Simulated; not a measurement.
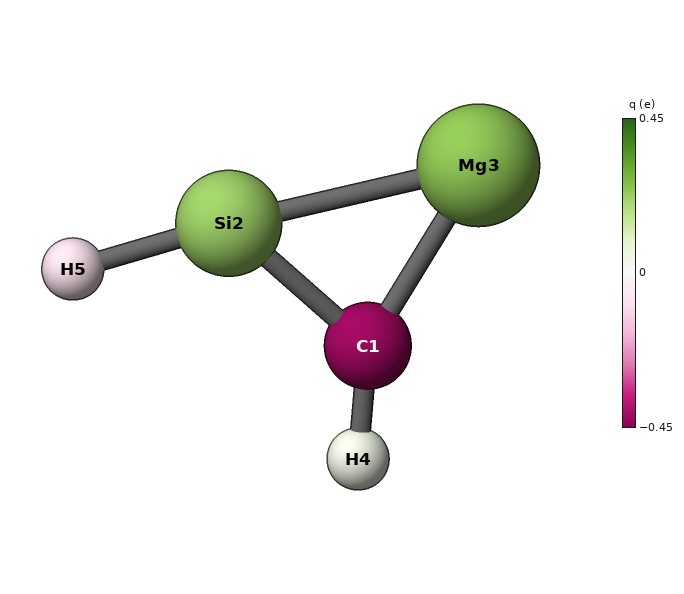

Atoms are coloured by their Mulliken charges. The geometry was computed by an optimisation with PBE-D4/def2-SVP. No frequency run is at hand to confirm it as a minimum. Level of theory: RKS PBE-D4/def2-SVP.

Question: Which atom carries the highest charge (most positive or least negative)?

Answer: Mg3 (0.24 e).

Question: And the lowest?

Answer: C1 (−0.41 e).

List the Mulliken charges.

```csv
atom,value (e)
C1,−0.41
Si2,0.22
Mg3,0.24
H4,0.03
H5,−0.07
```

Mulliken values depend strongly on the basis set and can even reverse the polarity of a bond.

Timing: the run behind this (5 atoms in its input) took 7 s of wall time on 2 threads of Arm Neoverse V2. The host was shared with other jobs. The program was a development build.
